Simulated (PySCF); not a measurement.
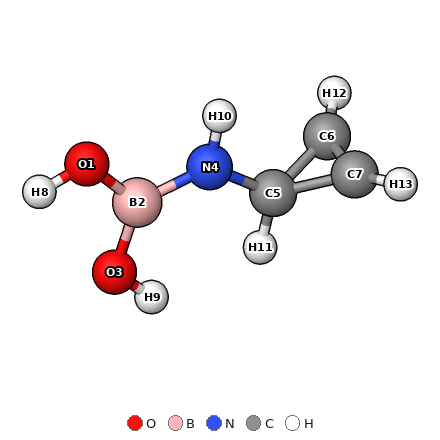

C₃H₆BNO₂, SMILES OB(O)NC1C=C1. Vertical core-electron binding energies by ΔSCF (SCAN, pcX-2 on the ionised atom, pcseg-1 elsewhere, spin-free X2C; PySCF, at a GFN2-xTB geometry (no frequency check)), gas phase, against the vacuum level. One atom of each kind was ionised; within a panel, areas follow the number of like atoms, each panel is scaled alone, Gaussians of 0.6 eV full width. Only the regions named are shown.

Q: Predict the C 1s, N 1s and B 1s photoelectron lines.

A:
```tsv
level	atoms	binding energy (eV)
C 1s	C5	292.2
C 1s	C6, C7	290.8
N 1s	N4	404.5
B 1s	B2	196.9
```

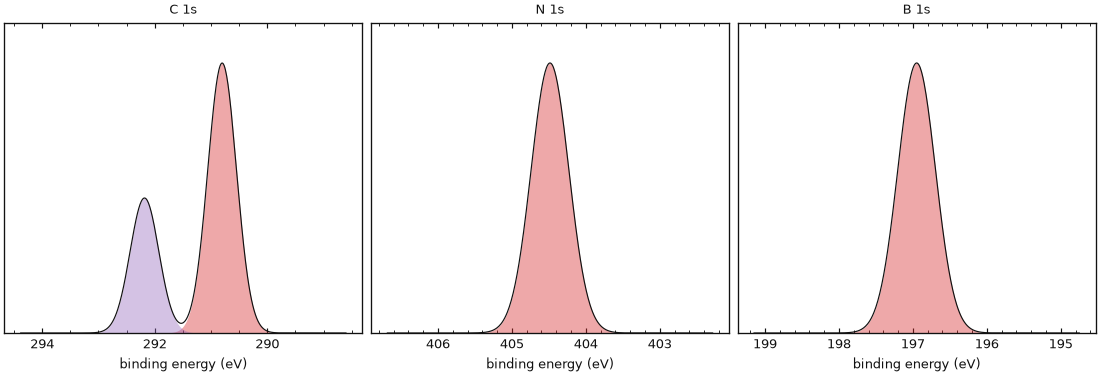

Note: one conformer of a flexible molecule; the tight-binding geometry is rougher than a DFT one and adds to the error.

The PySCF run behind this (13 atoms in its input) needed 62 s (wall time) on one thread of Arm Neoverse V1, with a peak memory of 0.65 GiB. The host was shared with other jobs, which can slow a run.
